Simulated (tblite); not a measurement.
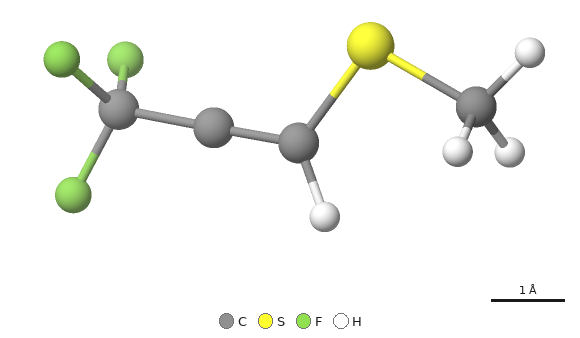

Starting structure of C4H4F3S (multiplicity 2). A ball-and-stick model, seen at a tilt.

The calculation used GFN2-xTB geometry optimisation, gas phase in tblite.

```xyz
12

C    -2.6498   -0.5092    0.3131
S    -1.1065   -0.2649    1.1912
C    -0.0211    0.0123   -0.1137
C     1.2225    0.2433    0.1289
C     2.6272    0.4813    0.4178
F     2.7824    1.5795    1.1795
F     3.1925   -0.5642    1.0421
F     3.3100    0.6882   -0.7396
H    -3.4531   -0.7058    1.0343
H    -2.9194    0.3898   -0.2516
H    -2.5887   -1.3607   -0.3687
H    -0.3949    0.0097   -1.1386
```

What does the optimiser find from here?

Answer. The largest move after the best rigid fit is that of C4, 0.58 Å. By element the largest moves are C 0.58 Å, F 0.49 Å, H 0.31 Å, S 0.21 Å. Some distances before and after: S2–C3 1.720 → 1.801 Å, C1–S2 1.792 → 1.817 Å, C5–F8 1.360 → 1.344 Å, C3–H12 1.091 → 1.079 Å. Bond angles that change, for instance: C3–C4–C5 178.9° → 142.3°, S2–C3–H12 119.7° → 110.4°, S2–C3–C4 119.7° → 126.7°. After 43 geometry steps the energy has fallen by 6.51 kcal/mol.

Final geometry:

```xyz
12

C    -2.5464   -0.4922    0.3960
S    -0.9047   -0.2284    1.1290
C     0.0518    0.0470   -0.3719
C     1.3120    0.2901   -0.4453
C     2.5027    0.4636    0.3782
F     2.3851    1.4857    1.2525
F     2.7883   -0.6314    1.1145
F     3.6034    0.7208   -0.3482
H    -3.2199   -0.6719    1.2281
H    -2.8600    0.3971   -0.1425
H    -2.5277   -1.3617   -0.2545
H    -0.5834   -0.0195   -1.2411
```

The end point in the same view:

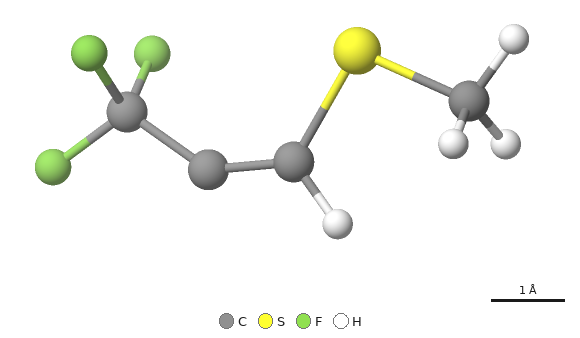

The GFN2-xTB geometry optimisation behind this (12 atoms in its input) took 0.25 s (wall time) on one thread of Arm Neoverse V1, with a peak memory of 0.18 GiB. The host was shared with other jobs.
